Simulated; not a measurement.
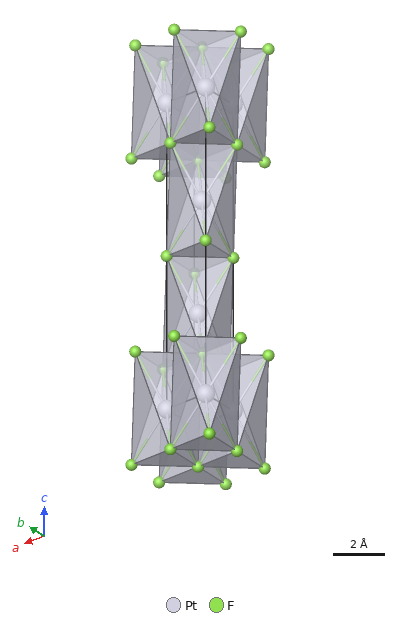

Fig. 1: The structure as given in the input (polyhedral view of the cell 3 times as large as that of the calculation, set on its symmetry axes, seen at an oblique angle; polyhedra are completed across the faces of the cell).

## PtF: single-point calculation

- system: PtF (R-3m, 2 atoms in the cell)
- method: DFT PBE, scalar-relativistic, plane waves, PAW, spin-polarised

The structure was built on a prototype by a generator; it need not be a known phase. It belongs to a series of runs on one base structure; here: CuPt (L1_1) type (R-3m, No. 166).

**Input**
```yaml
crystal:
  lattice:
    - [1.3141962657, 0.7587515678, 4.185958476]
    - [-1.3141962657, 0.7587515678, 4.185958476]
    - [0.0, -1.5175031355, 4.185958476]
  atoms:
    - { symbol: Pt, position: [0.0, 0.0, 0.0], spin: 1.0 }
    - { symbol: F, position: [0.5, 0.5, 0.5] }
basis:
  ecutwfc: 420
kpoints:
  mp_grid: { grid: [12, 12, 12] }
hamiltonian:
  xc: pbe
scf:
  occupations: { method: gaussian, width: 0.1 }
  lower_state_search: "off"
output:
  forces: true
  stress: true
  eigenvalues: true
  populations: true
magnetization:
  spin_polarized: true
```

Launch command:
```bash
dft run input.yaml --threads 1 --pin off --max-ram 2560MiB --backend cpu --events-out ev --progress --plain --runs-dir out
```

**What the program printed**
```
basis.fft_grid_basis auto: the FFT boxes are laid along the combinations [[1, 0, -1], [0, 1, -1], [0, 0, 1]] of the cell's own vectors, 2.628, 2.628 and 4.453 Å long. The dense box has 18×18×30 points. Along the cell's own vectors, as sized, it would have 30×30×30, 2.78 times as many. Of the 12 symmetry operations that the crystal satisfies within crystal.symmetry.tolerance (time reversal apart; of a slab, those that keep its plane) the dense box along the cell's own vectors carries 12, and the one as laid loses 8 of those. basis.fft_grid_basis: typed keeps the cell's own vectors: state it where this run's energies or levels are differenced outside the engine with another run's, or held beside a run that keeps those vectors.
Engine: dft, aarch64-unknown-linux-gnu
Pseudopotentials: kind: paw
Pseudopotential: Pt, paw, valence charge 18, recommended cutoff 420 eV (normal), Pt.paw
Pseudopotential: F, paw, valence charge 7, recommended cutoff 420 eV (normal), F.paw
Functional definition: PBE
  parameter kappa = 0.804
  parameter beta = 0.06672455060314922
  exchange = pbe_x(kappa = kappa, mu = beta*pi^2/3)
  correlation = pbe_c(beta = beta)
Crystal: 2 atoms, lattice volume = 25.044 Å³
Basis set: ecut = 420 eV, 499 PW (Γ), FFT grids on a1−a3, a2−a3, a3, exchange–correlation on 36×36×60 points (8 copies of the dense FFT grid, shifted against one another)
Bands: 17, of which v1, the nominal top of the filled ones, is band 13 counted from 1 (12 counted from 0)
Symmetry: 12 space group operations
Space group: R-3m (ITA 166), of the structure as read, at distance tolerance 2.9e-5 Å
Magnetic group: BNS 166.97 (UNI 1327), of the structure as read, at distance tolerance 2.9e-5 Å
k-points: 189 of 1728
Non-local potential: Pt, projectors of the file, l = 0: 3, l = 1: 2, l = 2: 2, l = 3: 1
Non-local potential: F, projectors of the file, l = 0: 2, l = 1: 2, l = 2: 1
PAW form: soft (Blöchl's): semilocal exchange-correlation on the pseudo side does not see the compensation charge
PAW one-centre angular grid: Pt, 590 points (default); XC on 64 Gauss nodes
PAW one-centre angular grid: F, 110 points (default); XC on 64 Gauss nodes
Initial density: superposition of atomic densities (chi_scale 0.1, normalization cell, long waves kept (reshape's long-wave potential 0.26 eV rms))
Starting moments: Σ|m| = 1 μB on 1 of 2 sites
Initial wavefunctions: pseudopotential atomic-orbital guess
Functional: x = pbe(κ = 0.804, μ = 0.2195149727645171), c = pbe(β = 0.06672455060314922)
SCF iter   1: F=—  HF=-13336.376517 eV  |F-HF|=—  |Δ(HF+E_count)|=         —  Δρ=2.38e-1 (↑2.02e-1 ↓2.38e-1)  dr2=6.45e1  dr2_m=5.05e-1  M=0.068 μB ∫|m|=0.076 μB  β_m=0.30  ethr=3.10e-3  ⟨swp⟩=5.1  Hψ=30063  notcnv=0
preconditioner: auto → none  [metal: Δε(μ)=0.007 eV  Ē_g=14.728 eV  σ=0.100 eV  W_gap=0.04  n_scr=2 (ndim 8)  ℏωp=30.6 eV  f_vac=0.000  D(μ)=2.03/eV (n_scr^D=28)  sad-step TF]
SCF iter   2: F=—  HF=-13328.742969 eV  |F-HF|=—  |Δ(HF+E_count)|=    7.63e0  Δρ=4.85e-2 (↑4.85e-2 ↓4.71e-2)  dr2=1.22e0  dr2_m=1.23e-1  M=0.324 μB ∫|m|=0.326 μB  β_m=0.30  ethr=3.10e-3  ⟨swp⟩=3.4  Hψ=15778  notcnv=0  defer=66
SCF iter   3: F=—  HF=-13328.485356 eV  |F-HF|=—  |Δ(HF+E_count)|=   2.58e-1  Δρ=3.46e-2 (↑3.46e-2 ↓2.88e-2)  dr2=3.43e-1  dr2_m=6.16e-2  M=0.322 μB ∫|m|=0.325 μB  β_m=0.30  ethr=3.10e-3  ⟨swp⟩=2.2  Hψ=11011  notcnv=0  defer=49
SCF iter   4: F=—  HF=-13328.453737 eV  |F-HF|=—  |Δ(HF+E_count)|=   3.16e-2  Δρ=1.67e-2 (↑1.67e-2 ↓1.15e-2)  dr2=4.70e-2  dr2_m=2.50e-2  M=0.357 μB ∫|m|=0.358 μB  β_m=0.30  ethr=1.37e-3  ⟨swp⟩=2.4  Hψ=12786  notcnv=0  defer=48
SCF iter   5: F=—  HF=-13328.463720 eV  |F-HF|=—  |Δ(HF+E_count)|=   9.98e-3  Δρ=1.25e-2 (↑8.50e-3 ↓1.25e-2)  dr2=2.11e-2  dr2_m=2.07e-2  M=0.301 μB ∫|m|=0.304 μB  β_m=0.30  ethr=1.88e-4  ⟨swp⟩=3.0  Hψ=13582  notcnv=0  defer=50
SCF iter   6: F=—  HF=-13328.462285 eV  |F-HF|=—  |Δ(HF+E_count)|=   1.44e-3  Δρ=6.81e-3 (↑6.65e-3 ↓6.81e-3)  dr2=7.75e-4  dr2_m=9.88e-3  M=0.303 μB ∫|m|=0.306 μB  β_m=1.00  ethr=8.45e-5  ⟨swp⟩=1.6  Hψ=9441  notcnv=0  defer=49
SCF iter   7: F=—  HF=-13328.465148 eV  |F-HF|=—  |Δ(HF+E_count)|=   2.86e-3  Δρ=1.84e-3 (↑1.84e-3 ↓1.83e-3)  dr2=4.94e-5  dr2_m=7.30e-4  M=0.261 μB ∫|m|=0.267 μB  β_m=0.30  ethr=3.10e-6  ⟨swp⟩=2.2  Hψ=10481  notcnv=0  defer=49
SCF iter   8: F=—  HF=-13328.465619 eV  |F-HF|=—  |Δ(HF+E_count)|=   4.72e-4  Δρ=1.78e-3 (↑1.78e-3 ↓1.69e-3)  dr2=1.64e-5  dr2_m=6.86e-4  M=0.250 μB ∫|m|=0.256 μB  β_m=0.30  ethr=1.98e-7  ⟨swp⟩=2.4  Hψ=9600  notcnv=0  defer=49
Mixer restart at iter 8: flushing history
spin-set hold released at iteration 8 (site moments contracting): the magnetisation degrees of freedom join the quasi-Newton model from the next iteration; the mixer history was flushed
SCF iter   9: F=—  HF=-13328.465941 eV  |F-HF|=—  |Δ(HF+E_count)|=   3.22e-4  Δρ=1.74e-3 (↑1.70e-3 ↓1.74e-3)  dr2=1.74e-5  dr2_m=6.70e-4  M=0.238 μB ∫|m|=0.244 μB  β_m=0.52  ethr=6.56e-8  ⟨swp⟩=2.1  Hψ=10600  notcnv=0  defer=49
SCF iter  10: F=—  HF=-13328.467347 eV  |F-HF|=—  |Δ(HF+E_count)|=   1.41e-3  Δρ=2.11e-3 (↑2.07e-3 ↓2.11e-3)  dr2=3.37e-3  dr2_m=3.13e-4  M=0.200 μB ∫|m|=0.205 μB  β_m=0.47  ethr=6.56e-8  ⟨swp⟩=3.0  Hψ=13488  notcnv=0  defer=49
SCF iter  11: F=—  HF=-13328.467074 eV  |F-HF|=—  |Δ(HF+E_count)|=   2.72e-4  Δρ=1.34e-3 (↑1.34e-3 ↓1.33e-3)  dr2=1.48e-4  dr2_m=3.78e-4  M=0.173 μB ∫|m|=0.177 μB  β_m=0.54  ethr=6.56e-8  ⟨swp⟩=2.9  Hψ=13614  notcnv=0  defer=48
SCF iter  12: F=—  HF=-13328.467493 eV  |F-HF|=—  |Δ(HF+E_count)|=   4.19e-4  Δρ=8.60e-4 (↑8.37e-4 ↓8.60e-4)  dr2=4.02e-5  dr2_m=1.52e-4  M=0.131 μB ∫|m|=0.134 μB  β_m=0.50  ethr=6.56e-8  ⟨swp⟩=2.6  Hψ=12380  notcnv=0  defer=47
SCF iter  13: F=—  HF=-13328.467796 eV  |F-HF|=—  |Δ(HF+E_count)|=   3.03e-4  Δρ=5.09e-4 (↑4.45e-4 ↓5.09e-4)  dr2=5.89e-6  dr2_m=5.07e-5  M=0.082 μB ∫|m|=0.084 μB  β_m=0.69  ethr=6.56e-8  ⟨swp⟩=3.0  Hψ=12846  notcnv=0  defer=47
SCF iter  14: F=—  HF=-13328.467964 eV  |F-HF|=—  |Δ(HF+E_count)|=   1.68e-4  Δρ=2.76e-4 (↑1.76e-4 ↓2.76e-4)  dr2=7.01e-6  dr2_m=1.05e-5  M=0.031 μB ∫|m|=0.032 μB  β_m=0.84  ethr=2.36e-8  ⟨swp⟩=3.1  Hψ=13842  notcnv=0  defer=47
SCF iter  15: F=—  HF=-13328.467993 eV  |F-HF|=—  |Δ(HF+E_count)|=   2.90e-5  Δρ=8.58e-5 (↑8.58e-5 ↓7.90e-5)  dr2=1.29e-6  dr2_m=1.16e-6  M=-0.011 μB ∫|m|=0.011 μB  β_m=0.81  ethr=2.36e-8  ⟨swp⟩=3.1  Hψ=13434  notcnv=0  defer=46
SCF iter  16: F=—  HF=-13328.467996 eV  |F-HF|=—  |Δ(HF+E_count)|=   2.67e-6  Δρ=4.03e-5 (↑4.03e-5 ↓2.57e-5)  dr2=4.45e-7  dr2_m=1.76e-7  M=-0.003 μB ∫|m|=0.003 μB  β_m=0.89  ethr=5.14e-9  ⟨swp⟩=2.0  Hψ=11154  notcnv=0  defer=46
SCF iter  17: F=—  HF=-13328.467996 eV  |F-HF|=—  |Δ(HF+E_count)|=   2.73e-7  Δρ=1.59e-5 (↑1.18e-5 ↓1.59e-5)  dr2=1.01e-7  dr2_m=1.69e-8  M=-0.000 μB ∫|m|=0.000 μB  β_m=0.82  ethr=1.78e-9  ⟨swp⟩=2.0  Hψ=10583  notcnv=0  defer=46
iter 18 did not close the SCF: its close was put off for a magnetic moment that had not settled (scf_convergence_deferred on its scf_iter line)
SCF iter  18: F=-13328.467996 eV  HF=-13328.467996 eV  |F-HF|=5.06e-10  |Δ(HF+E_count)|=   1.11e-8  Δρ=4.14e-6 (↑4.14e-6 ↓2.24e-6)  dr2=8.49e-10  dr2_m=2.27e-9  M=0.000 μB ∫|m|=0.000 μB  β_m=0.91  ethr=4.00e-10  ⟨swp⟩=4.8  Hψ=21679  notcnv=0
iter 19 did not close the SCF: its close was put off for a magnetic moment that had not settled (scf_convergence_deferred on its scf_iter line)
SCF iter  19: F=-13328.467996 eV  HF=-13328.467996 eV  |F-HF|=5.34e-9  |Δ(HF+E_count)|=   3.85e-9  Δρ=3.09e-6 (↑1.71e-6 ↓3.09e-6)  dr2=5.76e-9  dr2_m=3.06e-10  M=0.000 μB ∫|m|=0.000 μB  β_m=0.91  ethr=3.40e-12  ⟨swp⟩=1.0  Hψ=19170  notcnv=0
SCF iter  20: F=-13328.467996 eV  HF=-13328.467996 eV  |F-HF|=1.35e-10  |Δ(HF+E_count)|=  5.44e-10  Δρ=5.62e-7 (↑5.62e-7 ↓2.48e-7)  dr2=1.37e-10  dr2_m=1.10e-11  M=0.000 μB ∫|m|=0.000 μB  ethr=3.40e-12  ⟨swp⟩=1.0  Hψ=17925  notcnv=0
WARN: the starting moments were not kept: the SCF closed with an absolute magnetisation of 1.6e-5 μB, where they sum to 1 μB in size (1 site). That is at most 0.1 of that sum. Measured as dr2_m measures the in/out step, that magnetisation stands 1.3e-10 eV from none, at or under the dr2_threshold of 1.0e-7 eV: it is no larger than a step whose dr2_m would equal this threshold. The system may hold no moment; this SCF shows only that its start led to no more than that. To try another start: raise the starting moments (crystal.atoms[].spin, magnetization.per_species, magnetization.initial_magnetization, or on a non-collinear deck that types none of these the spinor_matrix: blocks that start its atoms; where the total moment is fixed, keep their sum and leave initial_magnetization as it is; typed ones take the place of any that the run laid by itself, positive ones on a crystal's lanthanoids without a Hubbard term where scf.initial_density.shell_occupations: [] is typed) or, if the notice of its spin-set hold's release reads "site moments contracting" or "site moments show no strong build", lengthen the hold (scf.mixing.spin_hold: { on: { confirm: 4 } }). Each may lead to a state that holds a moment. A second SCF, from the converged charge density, with the starting moments and any scf.initial_density.shell_occupations laid on it anew, would have followed, and was not run: the deck does not ask for one (magnetization.retry_lost_moments is false, the default). To let it run, set magnetization.retry_lost_moments: true and run the deck again, where that key's refused combinations let it; where memory then withholds it, that run's warning says so.
SCF 1 converged in 20 iterations: F = -13328.467996 eV  dr2 = 1.37e-10
  greatest PAW one-centre occupation: 1.000 electrons in one spin orbital (limit 2), on the Pt atom at site 0 (counted from 0), in its partial waves of l = 0
```

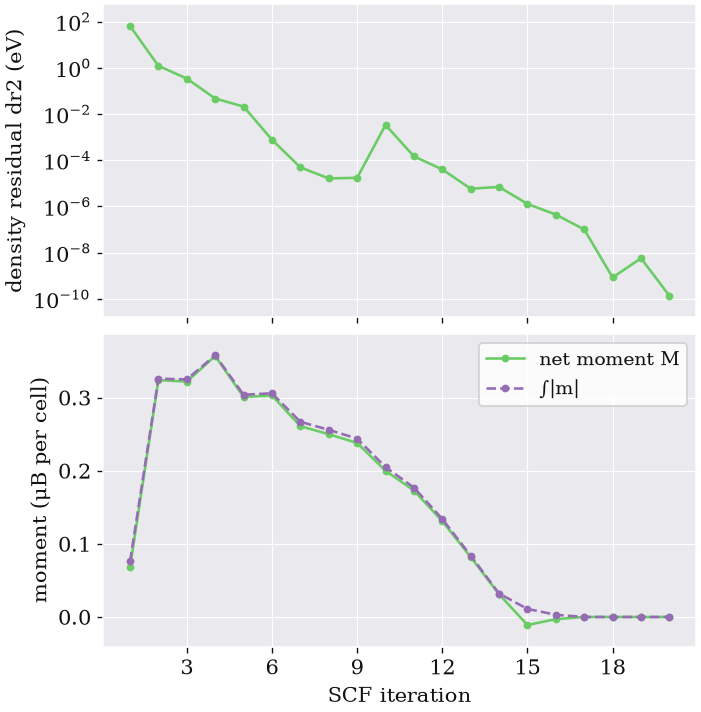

Fig. 2: Convergence of the self-consistent field: density residual dr2 and magnetic moment against the SCF iteration. The residual falls unevenly and jumps up by a factor of two or more 2 times on the way down. The net moment goes from 0.1 to 0.0 μB per cell, and ∫|m| falls to zero.

```
SCF converged after 20 iterations
Magnetization: 0.0000 μB (12.5000 up, 12.5000 down)
Absolute magnetization: 0.0000 μB (∫|ρ↑−ρ↓|, with the PAW one-centre terms)
Spin contamination: 0.0000 ħ² per cell (⟨S²⟩ above its minimum at these occupations)
Per-site moments (μB) at R_I (Å): [(1.3845842274278335e-5, 1.066404479309219), (1.8345855141412124e-6, 1.066404479309219)]
Free energy (F): -13328.467996 eV
Harris-Foulkes:  -13328.467996 eV  (|F-HF|=1.35e-10)
Internal energy: -13328.454396 eV  (E = F + TS)
E sigma→0 (E₀):  -13328.461196 eV
Entropy (-TS):   -0.013599 eV (-6.800 meV/atom)
Fermi energy:    14.446552 eV
--- Per-component energies (eV) ---
  E_band       = -238.333116
  E_kinetic    = 842.055193
  E_local      = -2275.011614  (includes V_loc(G=0)·N_el)
  E_nonlocal   = 275.010030
  E_hartree    = 838.016071
  E_xc         = -339.696972
  E_vxc        = -402.596304  (∫ρ·V_xc dr)
  E_paw        = -9654.076377  (= ΣΔE_a)
  E_vpaw       = -353.824920  (= ΣTr[D̂ρ^β])
  E_aug_tail   = 0.002255  (compensation charges beyond the density's cutoff)
  E_ewald      = -3014.752982
  E_smearing   = -0.013599  (= −TS)
  E_closure    = 0.000000  (closes the sum)
  Σ components = -13328.467996   (vs F -13328.467996, Δ=0.00e0)
--- Forces (eV/Å), atoms counted from 1 ---
  atom   1  Pt     0.00000000     0.00000000     0.00000000
  atom   2  F      0.00000000     0.00000000     0.00000000
  max |Σ_I F_I| component: 3.37e-29 eV/Å
--- Stress (GPa, compression-positive) ---
       16.937090       0.000000       0.000000
        0.000000      16.937090      -0.000000
        0.000000      -0.000000      -5.228892
  P = ⅓ Tr σ = 9.5484 GPa (95.484 kbar)
--- Band table (eV; the first three rows and the last of 378) ---
  k-point 0 ↑: bands = ["-83.6049", "-37.6378", "-37.6378", "-37.6216", "-7.9375", "6.8178", "9.5383", "11.2334", "11.2334", "12.7713", "12.7713", "12.9415", "14.3138", "14.3138", "22.9068", "29.4285", "31.7289"]
  k-point 1 ↑: bands = ["-83.6017", "-37.6819", "-37.6485", "-37.6160", "-7.8873", "7.1186", "9.4766", "11.0863", "11.4652", "12.0747", "12.6788", "13.5433", "14.2073", "14.3226", "23.1736", "29.6268", "32.2387"]
  k-point 2 ↑: bands = ["-83.5928", "-37.8014", "-37.6773", "-37.6007", "-7.7482", "7.8508", "9.3648", "10.7862", "11.2538", "12.1321", "12.4471", "13.9729", "14.1743", "14.3321", "23.8107", "30.1077", "33.1799"]
  k-point 188 ↓: bands = ["-83.6049", "-37.6379", "-37.6379", "-37.6230", "-7.8465", "5.8014", "9.5593", "11.1027", "11.1027", "12.7711", "12.7711", "14.5517", "14.5517", "16.2074", "19.1771", "29.9441", "32.4232"]
--- Löwdin populations: 2 sites ---
  site symbol       q [e]    m [muB]
     0     Pt     17.4113     0.0000
     1      F      7.4724     0.0000
  spilling = 0.004651 (of n_electrons = 25.000000)
```

**File populations.tsv**
```
# site	symbol	l	j	q_up	q_dn
# orbitals = lowdin
# n_electrons = 25.000000
# spilling = 0.004651
0	Pt	0_5S	-	0.992924	0.992924
0	Pt	0_6S	-	0.374039	0.374039
0	Pt	1_5P	-	2.997792	2.997792
0	Pt	2_5D	-	4.340923	4.340908
1	F	0_2S	-	0.991970	0.991970
1	F	1_2P	-	2.744220	2.744218
```

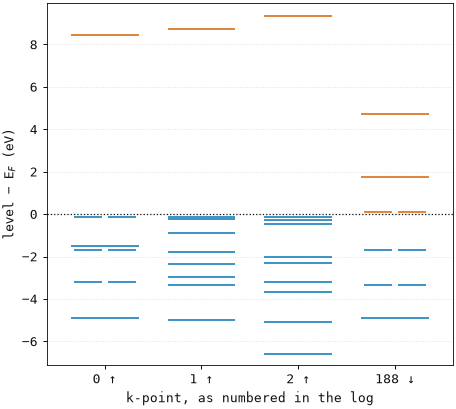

Fig. 3: Kohn–Sham levels near the Fermi level (dotted) at the few k-points that the log prints; levels within 0.02 eV of each other stand side by side. The system is metallic on the full mesh.

**Key numbers**

- outcome: converged
- space group (tolerance 0.01 Å): R-3m (166)
- electrons treated: 25
- free energy: −13328.4680 eV
- Fermi energy: 14.447 eV
- gap on the k-point mesh: none (metallic)
- net moment of the cell: 0.00 μB
- integrated absolute moment: 0.00 μB
- pressure: 9.55 GPa
- largest force (length of the vector): under 0.001 eV/Å
- hardware: 1 thread of Arm Neoverse V1, 24 GiB of memory available, shared host
- wall time: 21 s
- peak memory: 0.38 GiB

**Remarks**

Warnings of the run: some starting moments were not kept. Spin–orbit coupling is left out, which matters for Pt.
